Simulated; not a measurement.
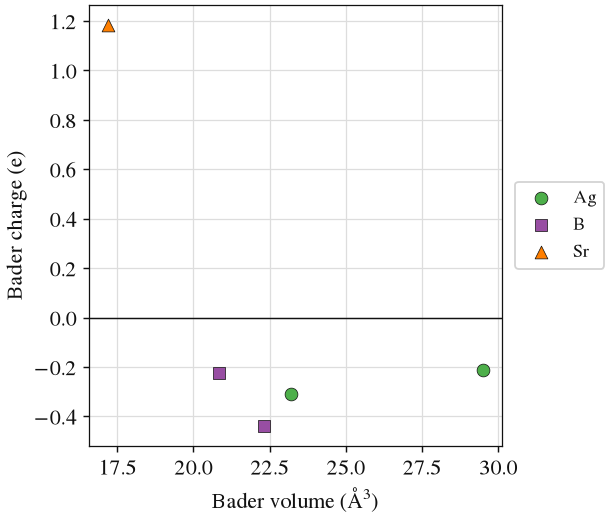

Bader charges of the atoms (positive: electrons lost), against the volumes of their basins.

Calculation on SrAg₂B₂, space group P-6m2, 5 atoms in the cell; a = 5.21 Å, b = 5.21 Å, c = 4.81 Å, α = 90.00°, β = 90.00°, γ = 120.00°.

DFT PBE, scalar-relativistic, plane waves, PAW, no spin polarisation, 12×12×8 k mesh, Gaussian smearing of 0.1 eV.

**What are the charges by element?**

The Bader charges are Sr +1.18 e, Ag from −0.31 to −0.21 e and B from −0.44 to −0.23 e. Summed over the cell, Sr gives up most (1.2 e) and B takes most (0.7 e).

**Which atoms take the most room?**

Ag has the largest basins, 26.4 Å³ on average, and Sr the smallest, 17.2 Å³.

The structure is an invented one, so it need not be a known or stable phase.

The PBE single point behind this (5 atoms in its input) needed 1.8 min on one thread of Intel Xeon Platinum 8488C (Sapphire Rapids), with a peak memory of 0.78 GiB. The host was shared, so the time is rough. The program was a development build.
